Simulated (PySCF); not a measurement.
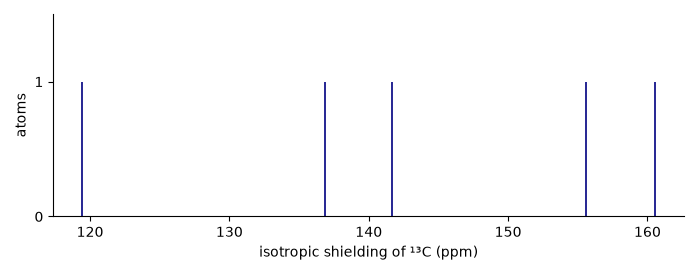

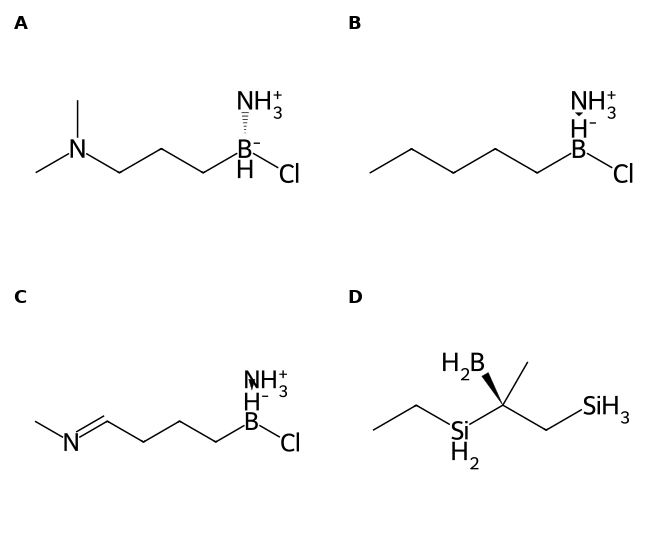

The sticks are computed shieldings of one of the molecules, for one fixed geometry (GFN2-xTB) with near-equal lines merged to their mean. Low shielding means a high chemical shift. Method: GIAO PBE0/pcSseg-1 NMR shielding, non-relativistic, gas phase (PySCF 2.14.0).

Which molecule gives this pattern?

Answer. A, `CN(C)CCC[B@H-]([NH3+])Cl`. Its 5 C atoms give lines at 119.4, 136.8, 141.6, 155.6, 160.5 ppm.

The geometry is semi-empirical. Around B, Si such bond lengths and angles can be off by a tenth of an ångström or more and by several degrees, and values that hang on the shape move with them.

Timing: 4 timed runs behind this (PBE0/pcSseg-1 NMR shielding; inputs of 23 to 25 atoms) needed 82 to 94 s of wall time each, on one thread of Arm Neoverse N1. The hosts were shared with other jobs, which can slow a run.
